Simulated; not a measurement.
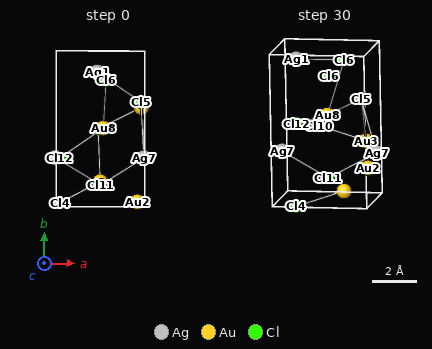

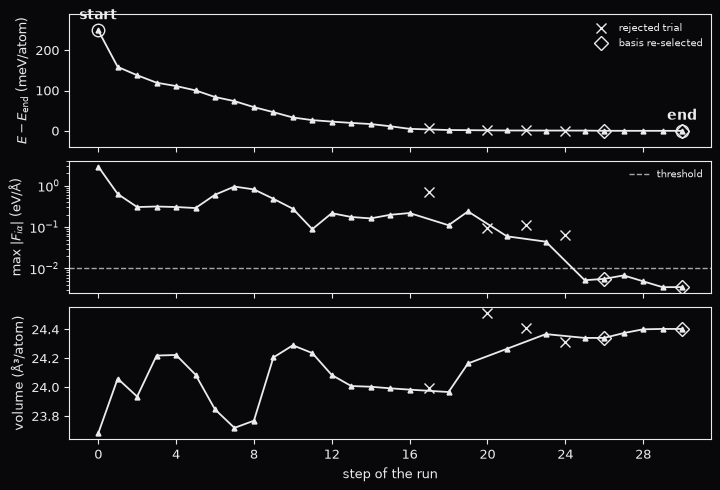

First and last geometry of a relaxation of a crystal of AgAu2Cl3 (built on the MnCd2Te3-156 type type), with the history of the run. Style: ball-and-stick. Shown: the cell of the calculation, reduced to other axes, along the c axis. Lengths and directions refer to the drawn axes.

Case: shaken.

All numbers below come from an electronic-structure code, DFT, PBEsol, plane waves, PAW. (plane-wave cutoff 420 eV; k-point mesh 6 × 6 × 2; occupations fermi dirac; smearing width 0.05 eV; no spin polarisation; cell and atoms relaxed; force threshold 0.01 eV/Å; at most 120 steps)

**Did the run converge, and what did it change?**

It converged. The largest move relative to the cell is that of an Au atom, 1.60 Å roughly along −b. Largest moves by element: Au 1.60 Å, Ag 1.43 Å, Cl 1.06 Å. The drawn cell changes as follows: a 4.082 → 4.373 Å (+7.1 %), b 7.196 → 7.043 Å (−2.1 %), c 9.674 → 9.713 Å (+0.4 %), α 90.2° → 81.6°, β 90.5° → 82.4°, γ 90.1° → 92.0°; the volume changes by +3.1 %. Some distances before and after: Ag–Cl 4.637 → 2.593 Å, Ag–Au 2.728 → 4.288 Å, Au–Cl 2.837 → 4.052 Å, Ag–Cl 2.403 → 3.582 Å. New near contacts form: Ag–Cl (4.64 → 2.59 Å), Au–Cl (3.23 → 2.29 Å). Near contacts open: Ag–Cl (2.40 → 3.58 Å), Ag–Cl (2.69 → 3.80 Å), Au–Cl (2.45 → 3.29 Å), Au–Cl (2.72 → 3.59 Å). Among the angles between lasting bonds that change: Ag–Cl–Au 61.9° → 114.6°, Cl–Au–Cl 123.7° → 174.8°, Cl–Ag–Cl 124.6° → 86.5°. The space group stays P1 (No. 1). Over 24 accepted moves (30 points after the start) the energy falls by 249 meV per atom. Largest force component: 2.9 eV/Å at the start, 0.0035 eV/Å at the end. The pressure goes from 4.02 to −0.01 GPa. The line search rejected the trial steps at points 17, 20, 22, 24 of the run, counted from 0. At 2 points the geometry stayed and the basis and grid were re-selected for the new cell (energy shift of 0.5 meV per atom at most each time). The run took 97 s on 1 × NVIDIA H100 80GB HBM3 with 2 threads of AMD EPYC 7R13 Processor (Zen 3), with other jobs on the host, peak memory 1.3 GiB.
